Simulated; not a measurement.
# Cr2Ge6Mo: a closer look at a trial structure

The task, for Cr2Ge6Mo: compute bands, density of states and charges, tighten the relaxation and compute its phonons.

Program: an electronic-structure code. Level of theory: DFT PBE, scalar-relativistic, plane waves, PAW. These are calculated values, not measurements.

### 1 The starting structure

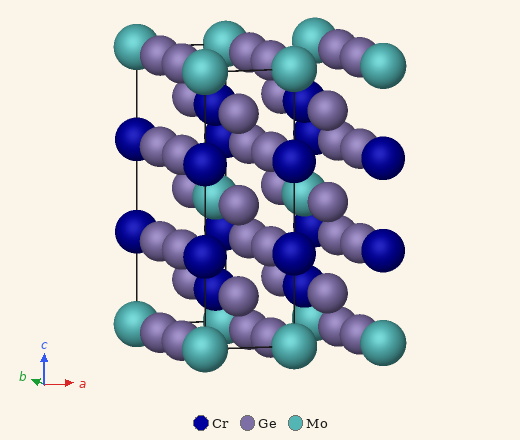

Start, viewed slightly off an axis; chromium blue, germanium purple, molybdenum teal. 2×1×1 cells are drawn. Atoms on the faces are drawn again on the opposite ones. The cell drawn here is the conventional one.

As a file:

```
Cr Ge Mo
1.0
    -1.63729    4.07190    4.90128
     1.63729   -4.07190    4.90128
     1.63729    4.07190   -4.90128
Cr Ge Mo
2 6 1
Direct
  0.33342 0.33342 0.00000
  0.66658 0.66658 0.00000
  0.34205 0.00000 0.34205
  0.66807 0.32944 0.33862
  0.00918 0.67056 0.33862
  0.65795 0.00000 0.65795
  0.99082 0.32944 0.66138
  0.33194 0.67056 0.66138
  0.00000 0.00000 0.00000
```

The cell was relaxed beforehand at this level, from a generated guess; it is a trial structure. At a tolerance of 0.05 Å it has space group Immm (No. 71); it has 14.52 Å³/atom, an uncorrected energy of +0.00 eV/atom over the elements.

### 2 Electronic structure at the relaxed geometry

Input file input.yaml:

```yaml
crystal:
  lattice:
    - [-1.6372949, 4.0718956, 4.9012796]
    - [1.6372949, -4.0718956, 4.9012796]
    - [1.6372949, 4.0718956, -4.9012796]
  atoms:
    - { symbol: Cr, position: [0.333423, 0.333423, 0.0] }
    - { symbol: Cr, position: [0.666577, 0.666577, 0.0] }
    - { symbol: Ge, position: [0.342053, 0.0, 0.342053] }
    - { symbol: Ge, position: [0.668065, 0.329441, 0.338624] }
    - { symbol: Ge, position: [0.009183, 0.670559, 0.338624] }
    - { symbol: Ge, position: [0.657947, 0.0, 0.657947] }
    - { symbol: Ge, position: [0.990817, 0.329441, 0.661376] }
    - { symbol: Ge, position: [0.331935, 0.670559, 0.661376] }
    - { symbol: Mo, position: [0.0, 0.0, 0.0] }
basis:
  ecutwfc: 420
kpoints:
  mp_grid: { grid: [12, 12, 12] }
  band_path:
    path:
      - [[0.0, 0.0, 0.0], [0.5, 0.5, -0.5], [0.27789812, 0.72210188, -0.27789812]]
      - [[-0.27789812, 0.27789812, 0.27789812], [0.0, 0.0, 0.0], [0.42254974, -0.42254974, 0.42254974]]
      - [[0.57745026, 0.42254974, -0.42254974], [0.5, 0.5, -0.5]]
      - [[0.0, 0.0, 0.0], [0.0, 0.5, 0.0], [0.25, 0.25, 0.25], [0.5, 0.0, 0.0], [0.0, 0.0, 0.0], [0.0, 0.0, 0.5], [0.25, 0.25, 0.25]]
    npoints: 14
hamiltonian:
  xc: pbe
scf:
  occupations: { method: gaussian, width: 0.1 }
  n_extra_bands: 22
output:
  forces: true
  stress: true
  eigenvalues: true
  populations: true
  dos: { projected: true, de: 0.02, nscf_kmesh: { grid: [15, 15, 15] } }
  bader: true
  write_density: true
  write_potential: true
  elf: true
  volumetric_format: npy
```

Command:

```
> dft run input.yaml --threads 4 --pin off --max-ram 8192MiB --backend cpu --events-out ev --progress --plain --runs-dir out
```

Log:

```text
Warning: RAYON_NUM_THREADS=4 ignored (pool sized by the plan → 4); use --threads N
basis.fft_grid_basis auto: the FFT boxes are laid along the combinations [[1, 0, 0], [0, 1, 0], [0, 1, 1]] of the cell's own vectors, 6.579, 6.579 and 3.275 Å long. The dense box has 45×45×24 points. Along the cell's own vectors, as sized, it would have 45×45×45, 1.88 times as many. Of the 8 symmetry operations that the crystal satisfies within crystal.symmetry.tolerance (time reversal apart; of a slab, those that keep its plane) the dense box along the cell's own vectors carries 8, and the one as laid loses 4 of those. basis.fft_grid_basis: typed keeps the cell's own vectors: state it where this run's energies or levels are differenced outside the engine with another run's, or held beside a run that keeps those vectors. Those combinations have planes normal to reciprocal vector 3, as the cell's own vectors have. Each planar average written beside output.write_density, output.write_potential has a row for each plane of the box: 24. The volumetric files lie along those combinations, not along the cell's own vectors: a cube or XSF file states them, and fields.json those of NumPy files.
scf.n_extra_bands = 22 over 63 filled bands (N_el = 126.0): the run solves 85 bands
Engine: dft, aarch64-unknown-linux-gnu
Pseudopotentials: kind: paw
Pseudopotential: Cr, paw, valence charge 14, recommended cutoff 420 eV (normal), Cr.paw
Pseudopotential: Ge, paw, valence charge 14, recommended cutoff 420 eV (normal), Ge.paw
Pseudopotential: Mo, paw, valence charge 14, recommended cutoff 420 eV (normal), Mo.paw
Functional definition: PBE
  parameter kappa = 0.804
  parameter beta = 0.06672455060314922
  exchange = pbe_x(kappa = kappa, mu = beta*pi^2/3)
  correlation = pbe_c(beta = beta)
Crystal: 9 atoms, lattice volume = 130.705 Å³
Basis set: ecut = 420 eV, 2553 PW (Γ), FFT grids on a1, a2, a2+a3, exchange–correlation on 90×90×48 points (8 copies of the dense FFT grid, shifted against one another)
Bands: 85, of which v1, the nominal top of the filled ones, is band 63 counted from 1 (62 counted from 0)
Symmetry: 8 space group operations
Space group: Immm (ITA 71), of the structure as read, at distance tolerance 5.1e-5 Å
k-points: 280 of 1728
Non-local potential: Cr, projectors of the file, l = 0: 3, l = 1: 2, l = 2: 3, l = 3: 1
Non-local potential: Ge, projectors of the file, l = 0: 2, l = 1: 2, l = 2: 3, l = 3: 1
Non-local potential: Mo, projectors of the file, l = 0: 3, l = 1: 2, l = 2: 2, l = 3: 1
PAW form: soft (Blöchl's): semilocal exchange-correlation on the pseudo side does not see the compensation charge
PAW one-centre angular grid: Cr, 590 points (default); XC on 64 Gauss nodes
PAW one-centre angular grid: Ge, 590 points (default); XC on 64 Gauss nodes
PAW one-centre angular grid: Mo, 590 points (default); XC on 64 Gauss nodes
Initial density: superposition of atomic densities (neutral atoms: chi_scale 0, normalization atom), corrected by the library's trained network
Initial wavefunctions: pseudopotential atomic-orbital guess
Functional: x = pbe(κ = 0.804, μ = 0.2195149727645171), c = pbe(β = 0.06672455060314922)
SCF iter   1: F=—  HF=-37481.368144 eV  |F-HF|=—  |Δ(HF+E_count)|=         —  Δρ=3.43e-3  dr2=1.85e-2  ethr=1.77e-3  ⟨swp⟩=5.0  Hψ=79201  notcnv=0  defer=967
preconditioner: auto → Kerker (q_TF=auto, 2.712 Å⁻¹)  [metal: Δε(μ)=0.024 eV  Ē_g=20.632 eV  σ=0.100 eV  W_gap=0.13  n_scr=46 (ndim 8)  ℏωp=32.8 eV  f_vac=0.000  D(μ)=1.72/eV (n_scr^D=6)]
SCF iter   2: F=—  HF=-37481.369546 eV  |F-HF|=—  |Δ(HF+E_count)|=   1.40e-3  Δρ=2.03e-3  dr2=8.36e-3  ethr=1.47e-5  ⟨swp⟩=2.0  Hψ=30665  notcnv=0  defer=1143
SCF iter   3: F=—  HF=-37481.369170 eV  |F-HF|=—  |Δ(HF+E_count)|=   3.77e-4  Δρ=3.23e-4  dr2=2.38e-4  ethr=6.63e-6  ⟨swp⟩=2.0  Hψ=24141  notcnv=0  defer=1143
SCF iter   4: F=—  HF=-37481.369122 eV  |F-HF|=—  |Δ(HF+E_count)|=   4.83e-5  Δρ=1.22e-4  dr2=3.73e-5  ethr=1.89e-7  ⟨swp⟩=2.0  Hψ=33919  notcnv=0  defer=1143
SCF iter   5: F=—  HF=-37481.369063 eV  |F-HF|=—  |Δ(HF+E_count)|=   5.86e-5  Δρ=5.47e-5  dr2=5.39e-6  ethr=2.96e-8  ⟨swp⟩=2.0  Hψ=33528  notcnv=0  defer=1143
SCF iter   6: F=—  HF=-37481.369061 eV  |F-HF|=—  |Δ(HF+E_count)|=   2.14e-6  Δρ=2.03e-5  dr2=5.79e-7  ethr=4.27e-9  ⟨swp⟩=2.0  Hψ=33547  notcnv=0  defer=1143
SCF iter   7: F=-37481.369061 eV  HF=-37481.369061 eV  |F-HF|=1.65e-8  |Δ(HF+E_count)|=   1.77e-8  Δρ=4.48e-6  dr2=3.01e-8  ethr=7.94e-11  ⟨swp⟩=11.9  Hψ=150774  notcnv=0
SCF 1 converged in 7 iterations: F = -37481.369061 eV  dr2 = 3.01e-8
NSCF: frozen V_eff on 158 k-points
NSCF: frozen V_eff on 512 k-points
SCF converged after 7 iterations
Free energy (F): -37481.369061 eV
Harris-Foulkes:  -37481.369061 eV  (|F-HF|=1.65e-8)
Internal energy: -37481.360135 eV  (E = F + TS)
E sigma→0 (E₀):  -37481.364598 eV
Entropy (-TS):   -0.008926 eV (-0.992 meV/atom)
Fermi energy:    16.024160 eV
--- Per-component energies (eV) ---
  E_band       = -779.104767
  E_kinetic    = 1807.762223
  E_local      = -15021.211122  (includes V_loc(G=0)·N_el)
  E_nonlocal   = 2814.727635
  E_hartree    = 6552.514419
  E_xc         = -922.440570
  E_vxc        = -981.754704  (∫ρ·V_xc dr)
  E_paw        = -17713.243365  (= ΣΔE_a)
  E_vpaw       = -2503.664151  (= ΣTr[D̂ρ^β])
  E_aug_tail   = 0.002704  (compensation charges beyond the density's cutoff)
  E_ewald      = -14999.472059
  E_smearing   = -0.008926  (= −TS)
  E_closure    = 0.000000  (closes the sum)
  Σ components = -37481.369061   (vs F -37481.369061, Δ=0.00e0)
--- Forces (eV/Å), atoms counted from 1 ---
  atom   1  Cr    -0.00000000    -0.00000000    -0.00173861
  atom   2  Cr     0.00000000     0.00000000     0.00173861
  atom   3  Ge     0.00000000     0.00248241    -0.00000000
  atom   4  Ge     0.00000000    -0.00116677    -0.00091754
  atom   5  Ge    -0.00000000    -0.00116677     0.00091754
  atom   6  Ge    -0.00000000    -0.00248241     0.00000000
  atom   7  Ge     0.00000000     0.00116677    -0.00091754
  atom   8  Ge     0.00000000     0.00116677     0.00091754
  atom   9  Mo    -0.00000000     0.00000000    -0.00000000
  max |Σ_I F_I| component: 6.94e-18 eV/Å
--- Stress (GPa, compression-positive) ---
       -0.013333       0.000000      -0.000000
        0.000000      -0.019601      -0.000000
       -0.000000      -0.000000      -0.012693
  P = ⅓ Tr σ = -0.0152 GPa (-0.152 kbar)
--- Band table (eV; the first three rows and the last of 280) ---
  k-point 0: bands = ["-55.4984", "-55.4971", "-44.7612", "-26.9115", "-26.8994", "-26.8976", "-26.8906", "-26.8187", "-26.8173", "-18.9421", "-18.8942", "-18.8201", "-8.7259", "-8.7207", "-8.7073", "-8.6833", "-8.6826", "-8.6709", "-8.6692", "-8.6649", "-8.6645", "-8.6575", "-8.6519", "-8.6262", "-8.6233", "-8.6164", "-8.6119", "-8.6032", "-8.5949", "-8.5864", "-8.5807", "-8.5799", "-8.5784", "-8.5435", "-8.5432", "-8.5386", "-8.5286", "-8.5272", "-8.5109", "-8.5108", "-8.5083", "-8.5035", "2.3574", "5.1427", "5.6463", "6.4771", "6.7282", "9.8095", "9.8462", "10.5094", "11.3927", "13.8586", "13.9532", "14.1881", "14.1893", "14.4190", "14.5798", "14.5888", "14.6821", "14.7198", "15.8718", "15.9671", "16.1871", "16.4255", "16.7114", "18.4876", "18.8073", "18.8318", "19.1181", "19.5821", "19.6231", "19.6854", "19.9465", "19.9556", "19.9994", "20.1089", "20.9170", "21.4205", "21.5651", "21.8806", "22.0345", "22.0628", "22.7986", "23.0536", "24.5127"]
  k-point 1: bands = ["-55.4983", "-55.4969", "-44.7603", "-26.9112", "-26.9022", "-26.9003", "-26.8903", "-26.8184", "-26.8170", "-18.9406", "-18.8928", "-18.8331", "-8.7229", "-8.7179", "-8.7054", "-8.6855", "-8.6810", "-8.6683", "-8.6675", "-8.6670", "-8.6642", "-8.6584", "-8.6562", "-8.6289", "-8.6215", "-8.6192", "-8.6097", "-8.5975", "-8.5930", "-8.5861", "-8.5818", "-8.5760", "-8.5722", "-8.5455", "-8.5451", "-8.5399", "-8.5298", "-8.5277", "-8.5142", "-8.5127", "-8.5085", "-8.5043", "2.4723", "5.1844", "5.6419", "6.6300", "6.8188", "9.9379", "9.9959", "10.2648", "11.6106", "13.8125", "13.8891", "14.0282", "14.0744", "14.2683", "14.5108", "14.5751", "14.7269", "14.7328", "15.8111", "15.8763", "16.0042", "16.4529", "16.7410", "17.9192", "18.1062", "18.2399", "18.4928", "19.2354", "19.3210", "19.3927", "19.8931", "20.1555", "20.2415", "20.5279", "20.6429", "21.9211", "22.4073", "22.4164", "22.5406", "22.7479", "23.1887", "23.2392", "25.0631"]
  k-point 2: bands = ["-55.4978", "-55.4965", "-44.7580", "-26.9104", "-26.9096", "-26.9076", "-26.8896", "-26.8177", "-26.8162", "-18.9364", "-18.8889", "-18.8686", "-8.7148", "-8.7100", "-8.7004", "-8.6869", "-8.6825", "-8.6727", "-8.6675", "-8.6674", "-8.6621", "-8.6597", "-8.6563", "-8.6372", "-8.6237", "-8.6157", "-8.6032", "-8.5893", "-8.5876", "-8.5868", "-8.5702", "-8.5672", "-8.5659", "-8.5540", "-8.5516", "-8.5416", "-8.5341", "-8.5255", "-8.5200", "-8.5172", "-8.5115", "-8.5068", "2.8141", "5.3180", "5.6948", "7.0123", "7.0698", "9.8129", "10.3151", "10.4277", "11.8302", "13.1970", "13.4009", "13.6231", "14.1117", "14.1885", "14.3365", "14.6045", "14.7505", "14.7629", "15.6023", "15.6031", "15.6111", "16.5108", "16.8072", "17.1173", "17.2076", "17.2311", "17.8756", "18.4897", "18.5819", "19.2369", "19.4297", "20.3406", "20.6778", "20.9865", "21.1512", "22.0116", "22.3779", "23.1578", "23.2113", "24.3627", "24.7814", "24.9120", "25.2760"]
  k-point 279: bands = ["-55.4984", "-55.4971", "-44.7612", "-26.9115", "-26.8995", "-26.8976", "-26.8906", "-26.8195", "-26.8164", "-18.9423", "-18.8943", "-18.8201", "-8.7397", "-8.6971", "-8.6883", "-8.6819", "-8.6805", "-8.6762", "-8.6731", "-8.6701", "-8.6662", "-8.6531", "-8.6460", "-8.6430", "-8.6424", "-8.6198", "-8.6175", "-8.5902", "-8.5890", "-8.5672", "-8.5662", "-8.5659", "-8.5608", "-8.5584", "-8.5562", "-8.5400", "-8.5343", "-8.5276", "-8.5263", "-8.5204", "-8.5100", "-8.5068", "3.8309", "3.9908", "4.0022", "5.5726", "9.0334", "9.2575", "11.0639", "11.4852", "12.7416", "13.3222", "13.3481", "13.8705", "13.9924", "14.5918", "14.8591", "14.9338", "15.1411", "15.2109", "15.6281", "15.6515", "15.7232", "15.7952", "16.2098", "16.8239", "16.9009", "17.3198", "17.4494", "18.1384", "19.0200", "19.2880", "19.5202", "20.4657", "20.8018", "21.7105", "22.0625", "22.2519", "22.7730", "22.8156", "24.4069", "24.4586", "24.6922", "25.0798", "25.1312"]
--- Löwdin populations: 9 sites ---
  site symbol       q [e]
     0     Cr     13.8143
     1     Cr     13.8143
     2     Ge     14.0150
     3     Ge     13.9989
     4     Ge     13.9989
     5     Ge     14.0150
     6     Ge     13.9989
     7     Ge     13.9989
     8     Mo     13.9680
  spilling = 0.002999 (of n_electrons = 126.000000)
--- Bader charges: 9 sites ---
  site symbol  charge [e]  shift [e]
     0     Cr      0.5062     0.0053
     1     Cr      0.5062     0.0053
     2     Ge     -0.2348     0.0022
     3     Ge     -0.2092     0.0016
     4     Ge     -0.2091     0.0016
     5     Ge     -0.2348     0.0022
     6     Ge     -0.2091     0.0016
     7     Ge     -0.2091     0.0016
     8     Mo      0.2937     0.0002
  estimated error of the sums over rays = 7.9e-4 e
```

Wall time 2.8 min (4 threads of Arm Neoverse V2, shared host); peak memory 3.4 GiB.

Per atom:

```
atom  Löwdin electrons  Bader charge (e)  Bader volume (Å³)
 Cr1             13.81             +0.51               11.6
 Cr2             13.81             +0.51               11.6
 Ge3             14.02             -0.23               15.7
 Ge4             14.00             -0.21               15.2
 Ge5             14.00             -0.21               15.2
 Ge6             14.02             -0.23               15.7
 Ge7             14.00             -0.21               15.2
 Ge8             14.00             -0.21               15.2
 Mo9             13.97             +0.29               15.3
```

The Löwdin counts miss 0.38 of the 126 electrons, which the atomic orbitals do not span, so they are no charges.

From bands.tsv, the levels nearest the Fermi level at the path's corners, in eV from the Fermi level:

```
point  band 60  band 61  band 62  band 63  band 64  band 65  band 66  band 67
    Γ    -1.30    -0.15    -0.06     0.16     0.40     0.69     2.46     2.78
    X    -0.81    -0.40    -0.37    -0.30    -0.23     0.19     0.80     0.88
   F2    -1.76    -1.70    -1.66    -0.10     0.77     1.00     1.47     1.55
   Σ0    -1.76    -1.70    -1.66    -0.10     0.77     1.00     1.47     1.55
    Γ    -1.30    -0.15    -0.06     0.16     0.40     0.69     2.46     2.78
   Y0    -0.74    -0.72    -0.69     0.14     0.17     0.18     0.78     0.90
   U0    -0.74    -0.72    -0.69     0.14     0.17     0.18     0.78     0.90
    X    -0.81    -0.40    -0.37    -0.30    -0.23     0.19     0.80     0.88
    Γ    -1.30    -0.15    -0.06     0.16     0.40     0.69     2.46     2.78
    R    -1.85    -1.35    -0.98    -0.82     0.80     0.82     1.21     1.31
    W    -1.57    -1.49    -0.72    -0.60    -0.03     0.77     0.82     0.86
    S    -1.23    -0.37    -0.35    -0.13     0.45     0.69     1.07     1.67
    Γ    -1.30    -0.15    -0.06     0.16     0.40     0.69     2.46     2.78
    T    -1.58    -1.57    -1.36    -0.12     0.02     0.16     0.79     0.84
    W    -1.57    -1.49    -0.72    -0.60    -0.03     0.77     0.82     0.86
```

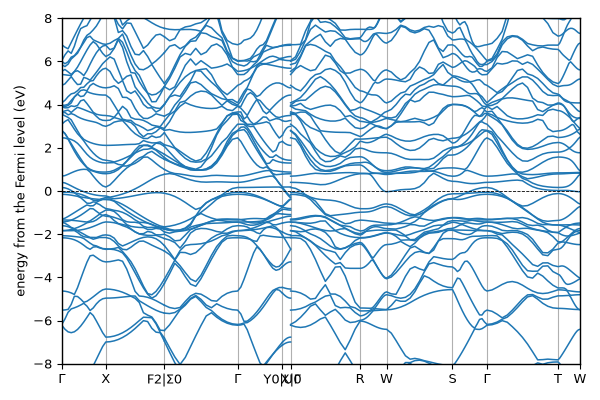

Bands along the path. Deeper bands lie below the window drawn.

States per cell in windows of 1 eV, from dos.tsv and pdos.tsv (zero at the Fermi level):

```
from  to  total  Cr 3d  Ge 4s  Ge 4p  Mo 4d
  -8  -7   1.58   0.14   0.79   0.49   0.13
  -7  -6   1.26   0.10   0.52   0.49   0.10
  -6  -5   2.82   0.22   0.22   2.01   0.23
  -5  -4   2.96   0.32   0.29   1.92   0.33
  -4  -3   3.40   0.50   0.47   1.68   0.55
  -3  -2   5.80   1.35   0.43   2.53   1.26
  -2  -1  10.86   5.15   0.30   3.29   1.88
  -1   0   4.11   2.72   0.08   0.51   0.77
   0   1   5.59   3.61   0.54   0.75   0.61
   1   2   6.46   2.62   0.91   1.49   1.30
   2   3   4.59   1.21   0.63   1.73   0.65
   3   4   5.55   0.75   0.57   2.72   0.69
   4   5   4.26   0.33   0.33   2.45   0.34
   5   6   4.03   0.21   0.23   2.28   0.24
```

Below -8 eV lie 93 or so more states.

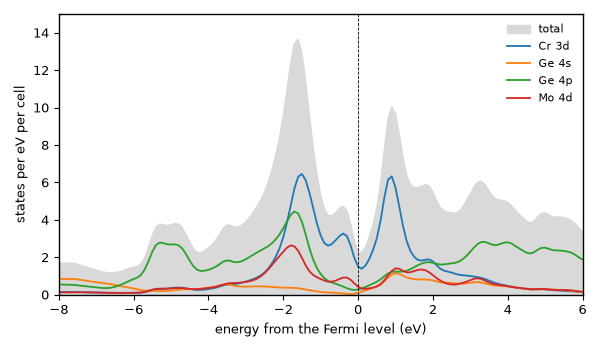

Total and projected density of states, smoothed over about 0.40 eV.

Axes a, b and c in the maps are those of this run's conventional cell (a, b, c = 3.275, 8.144, 9.803 Å).

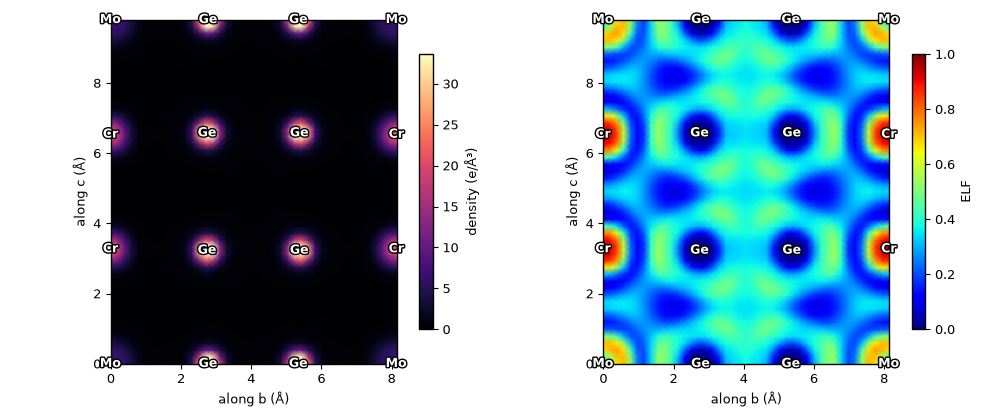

Density (left) and ELF (right) in a lattice plane of the grid's cell (edges 8.14 and 9.80 Å, at 0.000 of the third edge), which holds Cr and Ge and Mo. Only atoms in the plane are labelled; the density scale stops at 33.61 e/Å³. Both are smooth fields of the valence electrons: close to the nuclei they are not physical.

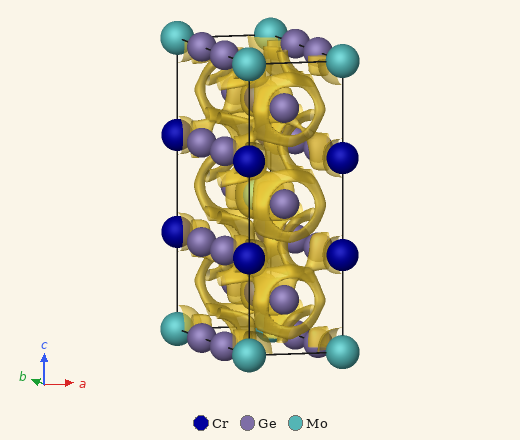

Surface of ELF = 0.46, drawn in one cell.

Maxima of ELF outside the ion cores: 0.54 on the Ge–Cr line, 1.2 Å from Ge; 0.52 on the Ge–Mo line, 1.2 Å from Ge; 0.50 beside Ge, off the lines to its neighbours, 1.2 Å from Ge.

(Continued in part 2 of 3.)
